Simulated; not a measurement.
# Band structure of 2H-WSeTe monolayer

2H-WSeTe monolayer; a = 3.396 Å in the plane. The bands below were taken from a PBE calculation by the program (a plane-wave cutoff of 420 eV and 18 × 18 × 1 k-points). Zero is the top of the valence band.

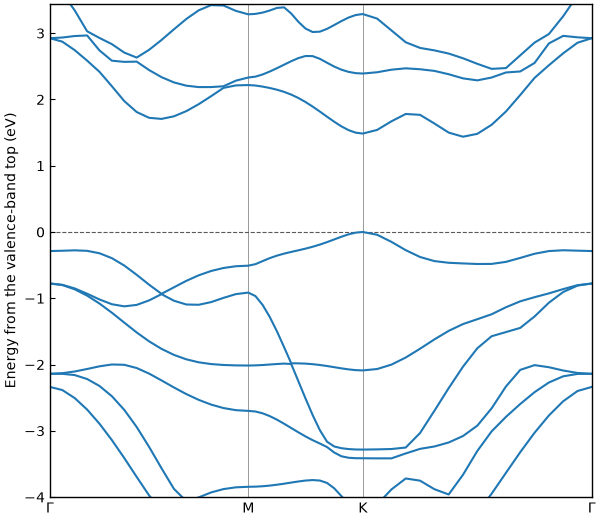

On the lines shown, the highest filled state is at K, the lowest empty one between K and Γ (about 44 % of the way from K). The gap between them is 1.44 eV and indirect; the smallest vertical gap is 1.49 eV, at K. PBE as a rule gives too small a gap, so the measured one is probably larger. Spin–orbit coupling is left out.

Run time: 24 s on 2 threads of Arm Neoverse V1, shared host (SCF, bands and DOS, PBE-D3(BJ), TeWSe, 3 atoms, k-mesh 18×18×1, cutoff 420 eV).
